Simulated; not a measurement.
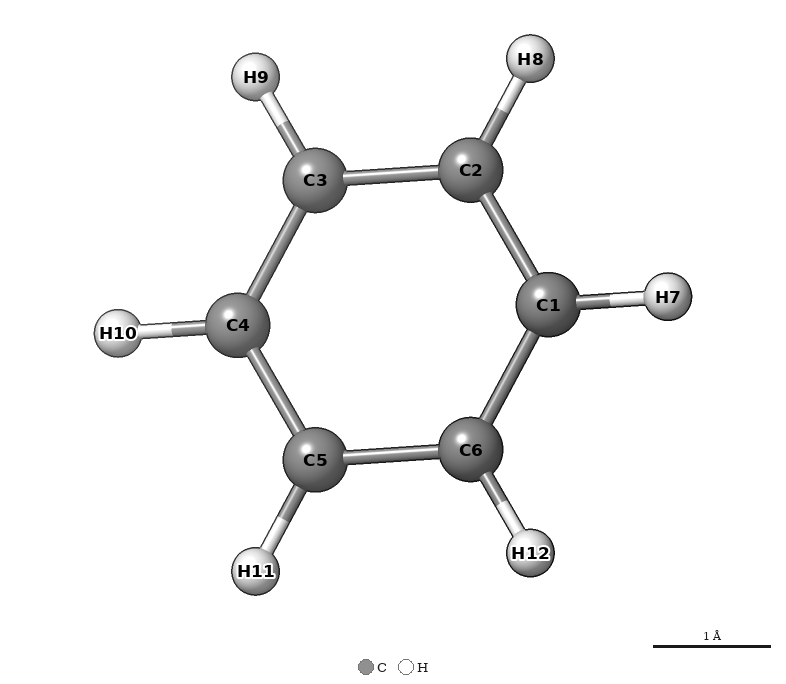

The species has charge +2 and is a spin singlet. Geometry: a fixed input geometry, not necessarily a minimum. Basis: def2-TZVP. Computed at fixed atoms with the program. R, U and RO name restricted, unrestricted and restricted open-shell orbitals; core potentials come with def2 and Stuttgart sets past Kr, some runs use density fitting (about 1 meV), and each entry rests on the lowest determinant that the runs found.

```xyz
12
charge 2, multiplicity 1
C     1.4100    0.0000    0.0000
C     0.7050    1.2211    0.0000
C    -0.7050    1.2211    0.0000
C    -1.4100    0.0000    0.0000
C    -0.7050   -1.2211    0.0000
C     0.7050   -1.2211    0.0000
H     2.4950    0.0000    0.0000
H     1.2475    2.1607    0.0000
H    -1.2475    2.1607    0.0000
H    -2.4950    0.0000    0.0000
H    -1.2475   -2.1607    0.0000
H     1.2475   -2.1607    0.0000
```

Give total energies (hartree) and ⟨S²⟩ of the determinant for R-PBE0; R-ωB97X; RHF; U-PBE0; UHF.

| method | energy (Eh) | ⟨S²⟩ |
| --- | --- | --- |
| RHF | -229.9174 | 0.00 |
| UHF | -229.9885 | 1.24 |
| R-PBE0 | -231.1032 | 0.00 |
| U-PBE0 | -231.1409 | 1.06 |
| R-ωB97X | -231.3171 | 0.00 |
